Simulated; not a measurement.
## Run report: HfH4Cl2O3, geometry relaxation (part 1 of 2)

HfH4Cl2O3, computed with RKS PBE0/def2-SVP.

The input holds or restrains some coordinates. It belongs to a series of runs on one base structure; here: pulled along the bonds that form and break, towards end B. Figures and captions count atoms from 1; the log counts them from 0 in places.

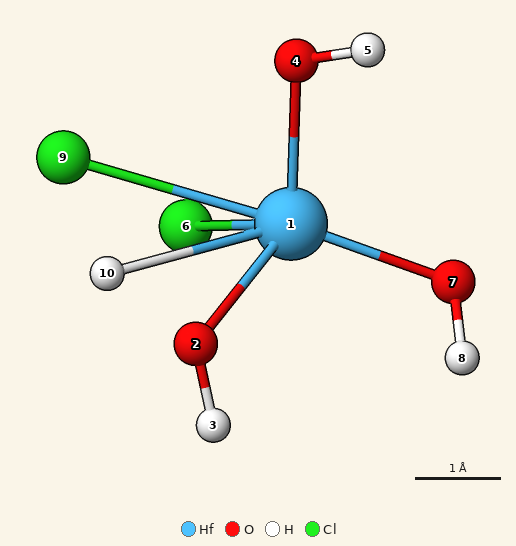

Figure 1. The starting structure (ball-and-stick view, seen at a tilt; atoms are numbered from 1 in the order of the input). Sticks mark near contacts. Bond lengths as drawn: Cl–Hf 2.52 to 2.82 Å, Hf–O 2.07 to 2.42 Å, H–Hf 2.55 Å and H–O 1.01 Å.

### Summary

```json
{"quantity": "outcome", "value": "converged under the restraints of the input"}
{"quantity": "total energy", "value": "−32538.8943 eV"}
{"quantity": "mean-field energy", "value": "−32538.8943 eV"}
{"quantity": "largest force (length of the vector) at the end, held atoms and coordinates included", "value": "1.160 eV/Å"}
{"quantity": "hardware", "value": "4 threads of Arm Neoverse V1, 24 GiB of memory available, shared host"}
{"quantity": "wall time", "value": "69 s (CPU time 4.3 min)"}
{"quantity": "peak memory", "value": "0.35 GiB"}
```

### The input
```yaml
crystal:
  periodic: [false, false, false]
  atoms:
    - { symbol: Hf, position_ang: [0.0, 0.0, 0.0] }
    - { symbol: O, position_ang: [0.0, 0.0, 2.42] }
    - { symbol: H, position_ang: [-0.9095, -0.2814, 2.7571] }
    - { symbol: O, position_ang: [1.952, 0.0, -0.6893] }
    - { symbol: H, position_ang: [2.2684, -0.9521, -0.806] }
    - { symbol: Cl, position_ang: [-1.1869, 2.0563, -0.8392] }
    - { symbol: O, position_ang: [-0.975, -1.6891, -0.6893] }
    - { symbol: H, position_ang: [-1.4296, -2.1548, 0.0831] }
    - { symbol: Cl, position_ang: [1.0572, 2.4585, 0.8892] }
    - { symbol: H, position_ang: [0.5446, 1.2665, 2.1491] }
basis:
  gaussian: { orbitals: def2-SVP }
hamiltonian:
  xc: pbe0
relax:
  f_tol: 0.15
  max_steps: 25
  restrain:
    - { distance: [0, 8], at: 2.52, k: 30.0 }
    - { distance: [9, 1], at: 1.01, k: 30.0 }
    - { distance: [0, 1], at: 3.27, k: 30.0 }
    - { distance: [9, 8], at: 2.57, k: 30.0 }
```

Run as:
```bash
dft run input.yaml --threads 4 --pin off --max-ram 5120MiB --backend cpu --events-out ev --progress --plain --runs-dir out
```

### The program's output
```
The last accepted step is kept in [file] (removed where the run ends without a failure and the disk answers)
Engine: dft, aarch64-unknown-linux-gnu
Functional definition: PBE0
  parameter a = 0.25
  parameter kappa = 0.804
  parameter beta = 0.06672455060314922
  exchange = (1 - a)*pbe_x(kappa = kappa, mu = beta*pi^2/3) + a*exact_x
  correlation = pbe_c(beta = beta)
1325 factors; integrals over basis functions are off by at most 3.5e-4 eV
mean field evaluation 1: about -32520.7533 eV, gradient 8.6e1 eV
mean field evaluation 2: about -32364.6360 eV, gradient 2.8e2 eV
mean field evaluation 4: about -32534.1686 eV, gradient 2.2e1 eV
mean field evaluation 8: about -32535.1982 eV, gradient 7.0e-1 eV
mean field evaluation 16: about -32535.1993 eV, gradient 5.1e-5 eV
mean field -32535.19932771 eV, -1195.6465221432 hartree, gradient 5.1e-5 eV, S^2 0.000000; 0 other end points of the search recorded, 0 dependent functions left out
the calculation of the forces begins
reference -32535.19939023 eV, -1195.6465244409 hartree; 37, 37 occupied and 93, 93 virtual orbitals, 1325 factors
relax step   1: F+E_penalty+E_count = -32535.19932771 eV  Δ(F+E_penalty+E_count) = +0.000e0 eV  max|allowed force component| = 2.884e0 eV/Å  E_restraint = 23.22438296 eV  max|allowed force component, restraints' pulls added| = 2.604e1 eV/Å  Δτ_max = 0.0000 Å  (29 SCF iters, accepted)
  distance Hf 0 - Cl 8 = 2.8200 Å
  distance H 9 - O 1 = 1.4050 Å
  distance Hf 0 - O 1 = 2.4200 Å
  distance H 9 - Cl 8 = 1.8086 Å
these checks for a lower state are left out or cut short: starts, cluster_reference, orbital_swaps, neighbouring_geometries, increment
1325 factors; integrals over basis functions are off by at most 5.0e-4 eV
mean field -32535.29934437 eV, -1195.6501976876 hartree, gradient 1.4e-5 eV, S^2 0.000000; 0 other end points of the search recorded, 0 dependent functions left out
[... from here on the field's lines of each further geometry are left out, up to the last ...]
relax step   2: F+E_penalty+E_count = -32535.29934437 eV  Δ(F+E_penalty+E_count) = -1.000e-1 eV  max|allowed force component| = 3.040e0 eV/Å  E_restraint = 9.72867275 eV  max|allowed force component, restraints' pulls added| = 1.714e1 eV/Å  Δτ_max = 0.1911 Å  (38 SCF iters, accepted)
relax step   3: F+E_penalty+E_count = -32535.76645475 eV  Δ(F+E_penalty+E_count) = -4.671e-1 eV  max|allowed force component| = 1.983e0 eV/Å  E_restraint = 2.80535740 eV  max|allowed force component, restraints' pulls added| = 7.734e0 eV/Å  Δτ_max = 0.1948 Å  (37 SCF iters, accepted)
relax step   4: F+E_penalty+E_count = -32536.61557130 eV  Δ(F+E_penalty+E_count) = -8.491e-1 eV  max|allowed force component| = 1.771e0 eV/Å  E_restraint = 0.21013020 eV  max|allowed force component, restraints' pulls added| = 3.412e0 eV/Å  Δτ_max = 0.1969 Å  (36 SCF iters, accepted)
relax step   5: F+E_penalty+E_count = -32537.42160681 eV  Δ(F+E_penalty+E_count) = -8.060e-1 eV  max|allowed force component| = 1.168e0 eV/Å  E_restraint = 0.02044976 eV  max|allowed force component, restraints' pulls added| = 1.035e0 eV/Å  Δτ_max = 0.1947 Å  (36 SCF iters, accepted)
relax step   6: F+E_penalty+E_count = -32537.95985708 eV  Δ(F+E_penalty+E_count) = -5.383e-1 eV  max|allowed force component| = 1.730e0 eV/Å  E_restraint = 0.01646710 eV  max|allowed force component, restraints' pulls added| = 1.677e0 eV/Å  Δτ_max = 0.1949 Å  (36 SCF iters, accepted)
relax step   7: F+E_penalty+E_count = -32538.27973166 eV  Δ(F+E_penalty+E_count) = -3.199e-1 eV  max|allowed force component| = 1.429e0 eV/Å  E_restraint = 0.01698954 eV  max|allowed force component, restraints' pulls added| = 9.512e-1 eV/Å  Δτ_max = 0.1960 Å  (37 SCF iters, accepted)
relax step   8: F+E_penalty+E_count = -32538.48101784 eV  Δ(F+E_penalty+E_count) = -2.013e-1 eV  max|allowed force component| = 1.150e0 eV/Å  E_restraint = 0.01882254 eV  max|allowed force component, restraints' pulls added| = 5.234e-1 eV/Å  Δτ_max = 0.2000 Å  (31 SCF iters, accepted)
relax step   9: F+E_penalty+E_count = -32538.60280265 eV  Δ(F+E_penalty+E_count) = -1.218e-1 eV  max|allowed force component| = 9.242e-1 eV/Å  E_restraint = 0.02180419 eV  max|allowed force component, restraints' pulls added| = 3.785e-1 eV/Å  Δτ_max = 0.1993 Å  (31 SCF iters, accepted)
relax step  10: F+E_penalty+E_count = -32538.66226963 eV  Δ(F+E_penalty+E_count) = -5.947e-2 eV  max|allowed force component| = 7.338e-1 eV/Å  E_restraint = 0.02486999 eV  max|allowed force component, restraints' pulls added| = 1.070e-1 eV/Å  Δτ_max = 0.1994 Å  (31 SCF iters, accepted)
relax step  11: F+E_penalty+E_count = -32538.62233471 eV  Δ(F+E_penalty+E_count) = +3.993e-2 eV  max|allowed force component| = 1.323e0 eV/Å  E_restraint = 0.02161261 eV  max|allowed force component, restraints' pulls added| = 1.323e0 eV/Å  Δτ_max = 0.1998 Å  (31 SCF iters, rejected (line search))
relax step  12: F+E_penalty+E_count = -32538.66989934 eV  Δ(F+E_penalty+E_count) = -7.630e-3 eV  max|allowed force component| = 7.210e-1 eV/Å  E_restraint = 0.02390623 eV  max|allowed force component, restraints' pulls added| = 5.390e-1 eV/Å  Δτ_max = 0.0974 Å  (31 SCF iters, accepted)
relax step  13: F+E_penalty+E_count = -32538.68218819 eV  Δ(F+E_penalty+E_count) = -1.229e-2 eV  max|allowed force component| = 7.581e-1 eV/Å  E_restraint = 0.02295578 eV  max|allowed force component, restraints' pulls added| = 3.000e-1 eV/Å  Δτ_max = 0.1000 Å  (31 SCF iters, accepted)
relax step  14: F+E_penalty+E_count = -32538.69760026 eV  Δ(F+E_penalty+E_count) = -1.541e-2 eV  max|allowed force component| = 8.846e-1 eV/Å  E_restraint = 0.02018831 eV  max|allowed force component, restraints' pulls added| = 3.783e-1 eV/Å  Δτ_max = 0.1444 Å  (30 SCF iters, accepted)
relax step  15: F+E_penalty+E_count = -32538.72673383 eV  Δ(F+E_penalty+E_count) = -2.913e-2 eV  max|allowed force component| = 9.269e-1 eV/Å  E_restraint = 0.04065457 eV  max|allowed force component, restraints' pulls added| = 1.150e0 eV/Å  Δτ_max = 0.1950 Å  (36 SCF iters, accepted)
relax step  16: F+E_penalty+E_count = -32538.73858057 eV  Δ(F+E_penalty+E_count) = -1.185e-2 eV  max|allowed force component| = 1.519e0 eV/Å  E_restraint = 0.02549305 eV  max|allowed force component, restraints' pulls added| = 1.504e0 eV/Å  Δτ_max = 0.1459 Å  (31 SCF iters, accepted)
relax step  17: F+E_penalty+E_count = -32538.82350367 eV  Δ(F+E_penalty+E_count) = -8.492e-2 eV  max|allowed force component| = 9.697e-1 eV/Å  E_restraint = 0.02192803 eV  max|allowed force component, restraints' pulls added| = 2.695e-1 eV/Å  Δτ_max = 0.2000 Å  (37 SCF iters, accepted)
relax step  18: F+E_penalty+E_count = -32538.86412649 eV  Δ(F+E_penalty+E_count) = -4.062e-2 eV  max|allowed force component| = 9.884e-1 eV/Å  E_restraint = 0.02554962 eV  max|allowed force component, restraints' pulls added| = 1.931e-1 eV/Å  Δτ_max = 0.1997 Å  (29 SCF iters, accepted)
relax step  19: F+E_penalty+E_count = -32538.84391586 eV  Δ(F+E_penalty+E_count) = +2.021e-2 eV  max|allowed force component| = 1.092e0 eV/Å  E_restraint = 0.03593063 eV  max|allowed force component, restraints' pulls added| = 1.319e0 eV/Å  Δτ_max = 0.1952 Å  (30 SCF iters, rejected (line search))
relax step  20: F+E_penalty+E_count = -32538.88008493 eV  Δ(F+E_penalty+E_count) = -1.596e-2 eV  max|allowed force component| = 8.944e-1 eV/Å  E_restraint = 0.02705337 eV  max|allowed force component, restraints' pulls added| = 1.638e-1 eV/Å  Δτ_max = 0.0976 Å  (30 SCF iters, accepted)
relax step  21: F+E_penalty+E_count = -32538.89041009 eV  Δ(F+E_penalty+E_count) = -1.033e-2 eV  max|allowed force component| = 9.261e-1 eV/Å  E_restraint = 0.02736106 eV  max|allowed force component, restraints' pulls added| = 1.088e-1 eV/Å  Δτ_max = 0.1000 Å  (31 SCF iters, accepted)
relax step  22: F+E_penalty+E_count = -32538.88668988 eV  Δ(F+E_penalty+E_count) = +3.720e-3 eV  max|allowed force component| = 9.997e-1 eV/Å  E_restraint = 0.02512082 eV  max|allowed force component, restraints' pulls added| = 5.315e-1 eV/Å  Δτ_max = 0.1485 Å  (31 SCF iters, rejected (line search))
the calculation of the forces begins
reference -32538.89432269 eV, -1195.7823107040 hartree; 37, 37 occupied and 93, 93 virtual orbitals, 1325 factors
relax step  23: F+E_penalty+E_count = -32538.89426131 eV  Δ(F+E_penalty+E_count) = -3.851e-3 eV  max|allowed force component| = 9.483e-1 eV/Å  E_restraint = 0.02731876 eV  max|allowed force component, restraints' pulls added| = 1.361e-1 eV/Å  Δτ_max = 0.0723 Å  (32 SCF iters, accepted)
  distance Hf 0 - Cl 8 = 2.4877 Å
  distance H 9 - O 1 = 0.9844 Å
  distance Hf 0 - O 1 = 3.2588 Å
  distance H 9 - Cl 8 = 2.5690 Å
1325 factors; integrals over basis functions are off by at most 1.1e-3 eV
mean field evaluation 192: about -32538.8942 eV, gradient 9.4e-2 eV
```

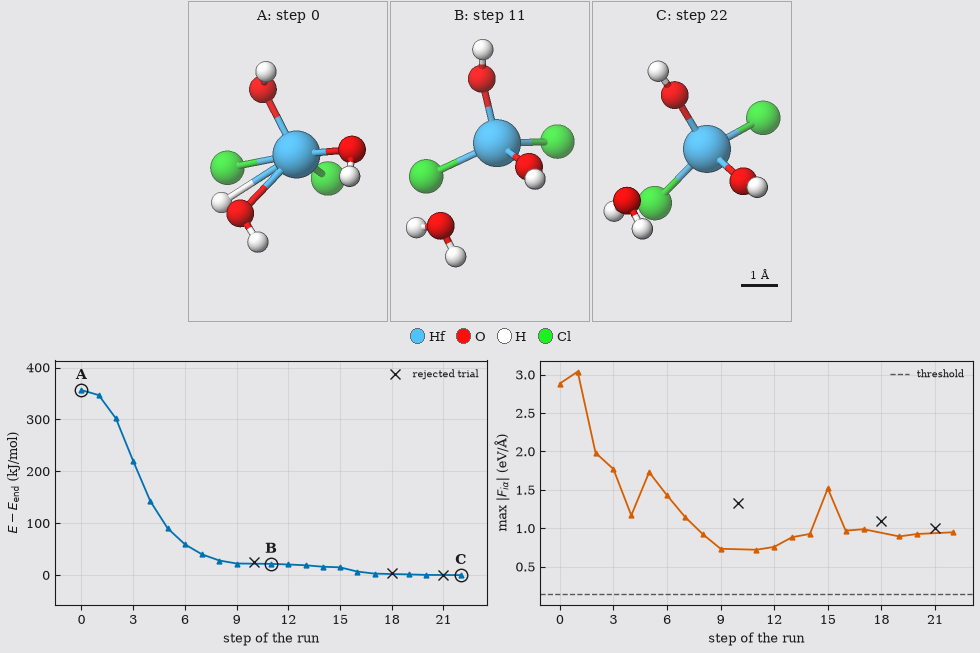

Figure 2. Frames of the restrained relaxation (ball-and-stick view, seen at a tilt) above the curves, on which the letters mark them (the first geometry is step 0 here and step 1 in the log).

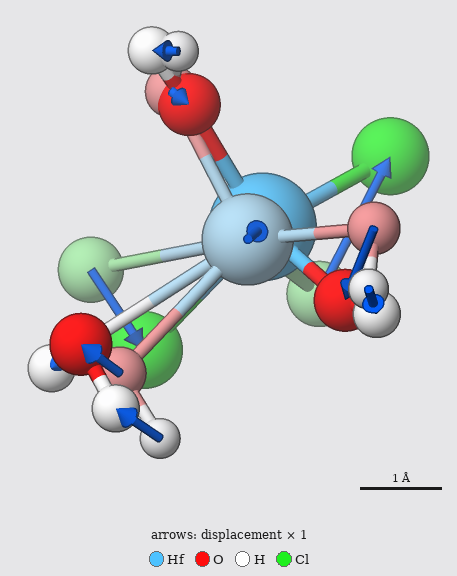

Figure 3. Start (faint) and end (solid) with the displacements as blue arrows, at true length (ball-and-stick view, seen at a tilt). The two geometries are laid on each other by the best rigid fit. The atom that moves furthest after the best rigid fit is Cl6 (1.92 Å). Largest moves by element: Cl 1.92 Å, O 1.17 Å, H 0.92 Å, Hf 0.70 Å. Among the contacts that change: Hf1–O2 2.420 → 3.259 Å, Hf1–H10 2.553 → 3.298 Å, O2–H10 1.405 → 0.984 Å, Hf1–Cl9 2.820 → 2.488 Å. New bonds form: O2–H10 (1.40 → 0.98 Å). Bonds break: Hf1–O2 (2.42 → 3.26 Å). Among the angles that change: O7–Hf1–Cl9 173.5° → 112.9°, Hf1–O4–H5 109.5° → 169.1°, Hf1–O7–H8 109.5° → 158.0°. Over 22 geometry steps the energy falls by 356.5 kJ/mol. Largest force component: 2.9 eV/Å at the start, 0.95 eV/Å at the end. The line search rejected the trial steps at points 10, 18, 21 (counted from 0) and went back. (Atoms are counted from 1 in the order of the input.)

```
mean field -32538.89426131 eV, -1195.7823084483 hartree, gradient 1.8e-5 eV, S^2 0.000000; 1 other end points of the search recorded, 0 dependent functions left out
the calculation of the forces begins
reference -32538.89432269 eV, -1195.7823107040 hartree; 37, 37 occupied and 93, 93 virtual orbitals, 1325 factors
Total energy: -32538.89432269 eV, -1195.7823107040 hartree
Atom 0 at    -0.046111     0.549208    -0.431752 Å, force     0.099908     0.660151     0.948278 eV/Å
Atom 1 at     0.649533    -0.380237     2.613258 Å, force    -0.032957     0.860088    -0.133327 eV/Å
Atom 2 at    -0.205594    -0.589651     3.009110 Å, force     0.051315     0.004887    -0.026526 eV/Å
Atom 3 at     1.630774    -0.290717    -0.708064 Å, force     0.123792    -0.083317    -0.013932 eV/Å
Atom 4 at     2.417937    -0.837490    -0.726546 Å, force    -0.119574     0.084948     0.016365 eV/Å
Atom 5 at    -0.633154     1.433733    -2.536515 Å, force     0.000831     0.001254    -0.003703 eV/Å
Atom 6 at    -1.432845    -0.690718    -0.009249 Å, force    -0.031117    -0.136065     0.020683 eV/Å
Atom 7 at    -1.849698    -1.541560     0.138850 Å, force     0.023617     0.126120    -0.029483 eV/Å
Atom 8 at     0.056191     2.463738     1.153469 Å, force    -0.035765    -0.751223    -0.611950 eV/Å
Atom 9 at     0.734166     0.587593     2.772138 Å, force    -0.080051    -0.766842    -0.166404 eV/Å
Dipole moment:     0.006320    -0.811866     0.386332 e Å
```

### Trajectory as extended XYZ (Å, eV, eV/Å), 23 frames, from step=1 to step=23
```
10
Properties=species:S:1:pos:R:3:forces:R:3 step=1 energy=-32535.19933
Hf    0.0000    0.0000    0.0000    1.4879   2.0209  -0.3228
O     0.0000    0.0000    2.4200   -0.5255   0.4963  -2.8555
H    -0.9095   -0.2814    2.7571    1.6582   1.2480  -0.2720
O     1.9520    0.0000   -0.6893   -2.3497  -2.5820   0.7220
H     2.2684   -0.9521   -0.8060   -0.3441   1.7522  -0.0535
Cl   -1.1869    2.0563   -0.8392   -0.3880  -2.2979  -0.3164
O    -0.9750   -1.6891   -0.6893    0.3939   1.1345   2.8841
H    -1.4296   -2.1548    0.0831    0.6453   0.5167  -1.7223
Cl    1.0572    2.4585    0.8892    0.1204  -1.9847   2.5265
H     0.5446    1.2665    2.1491   -0.6985  -0.3039  -0.5900
10
Properties=species:S:1:pos:R:3:forces:R:3 step=2 energy=-32535.29934
Hf    0.0348    0.0864   -0.1518    0.7554   1.3977   0.6946
O     0.0223    0.0423    2.5605    0.9733   1.2952  -3.0400
H    -0.9039   -0.2699    2.7598    1.1456   1.6831   0.0176
O     1.9376   -0.0162   -0.6873   -1.2872  -1.8631  -0.0523
H     2.2670   -0.9440   -0.8076   -0.1018   1.0675  -0.0953
Cl   -1.1950    2.0354   -0.8469   -0.9250  -1.5376  -0.9431
O    -0.9650   -1.6704   -0.6675    0.6446   1.4951   2.3333
H    -1.4257   -2.1515    0.0725    0.5044   0.3817  -1.3347
Cl    1.0720    2.4656    0.7832    0.3012  -1.6791   1.7349
H     0.4771    1.1263    2.2599   -2.0105  -2.2405   0.6849
10
Properties=species:S:1:pos:R:3:forces:R:3 step=3 energy=-32535.76646
Hf    0.0674    0.1696   -0.2672   -0.0745   0.3403   1.2502
O     0.0482    0.0656    2.6698    0.5237  -0.2142  -1.9831
H    -0.8917   -0.2411    2.7635    1.1418   1.7638   0.0081
O     1.9303   -0.0333   -0.6971   -0.2055  -1.0992  -0.5488
H     2.2689   -0.9386   -0.8099    0.1825   0.2857  -0.1553
Cl   -1.2165    2.0212   -0.8698   -1.5190  -0.5905  -1.3998
O    -0.9504   -1.6409   -0.6392    0.9556   1.9563   1.7842
H    -1.4203   -2.1480    0.0581    0.3322   0.2225  -0.9018
Cl    1.0860    2.4530    0.6840    0.3760  -1.4553   1.2232
H     0.3993    0.9964    2.3825   -1.7128  -1.2096   0.7231
```
